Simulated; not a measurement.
Consider MnCl2 (1T sheet).

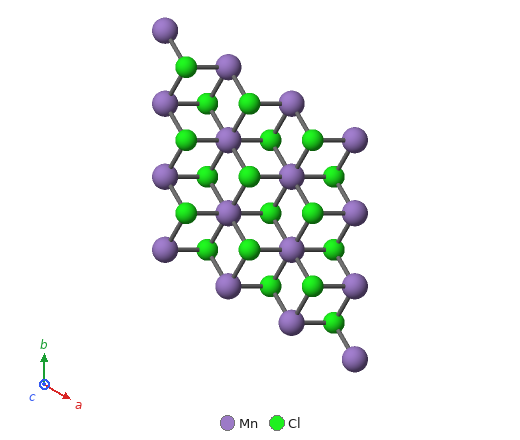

The structure (manganese light purple, chlorine green). 3×3×1 cells are drawn. Some periodic images of atoms are drawn too.

The cell holds 3 atoms: 1 Mn and 2 Cl. Cell: a = 3.245 Å, b = 3.245 Å, c = 29.876 Å, α = 90.0°, β = 90.0°, γ = 120.0°. Vacuum lies along c.

```xyz
3
Lattice="0.0000 2.2943 2.2943 2.2943 -2.2943 0.0000 17.2491 17.2491 -17.2491" Properties=species:S:1:pos:R:3
Mn    5.4958    5.4958   -5.4958
Cl    7.7622    5.4679   -5.4679
Cl    5.5237    5.5237   -3.2294
```

The structure was relaxed with LDA. The structure was generated from a model, not taken from a measurement. The runs that relaxed it are not among those shown. The program's search for lower electronic states was switched off, so nothing shows that the state found is the lowest. PAW set soft_2, made with PBE.

A constrained-RPA run (non-magnetic LDA; Mn t2g + anion p, bands v9 to v1, 6×6×1 mesh, medium accuracy) builds 9 functions on bands 8.2 eV wide, with 17.0 electrons in the window. The bare on-site interaction is 19.0 eV and the bare J 0.68 eV.

Estimate U, U′ and J.

On the Mn t2g shell, U = 3.24 eV (17 % of the bare value), U′ = 2.27 eV, J = 0.46 eV.

The parent state is non-magnetic and the interaction static (zero frequency); U depends on the window and the orbitals, so it belongs to this model alone. A window that holds the anion p bands defines a model with explicit ligands; its U belongs to that model and is not the U of DFT+U.

Run time: 7 min on 4 threads of Arm Neoverse V1, shared host (SCF and constrained RPA, LDA, MnCl2, 3 atoms, k-mesh 12×12×1, cutoff 420 eV, screening k-mesh 6×6×1).

[Paths, hosts, dates, memory and timing lines, banners, echoed tables and standing remarks are left out of the program output.]

[Logs are printed without paths, hosts, clocks, repeated set-up lines and the standing remarks that a program may print on its own settings, such as how far it seeks lower states.]

[Runs of the session that timed out or met a known fault of the program may be left out.]

[Hosts, paths, dates, database ids (printed as entryN), source tags and the programs' standing remarks are cut or masked in the printed files.]
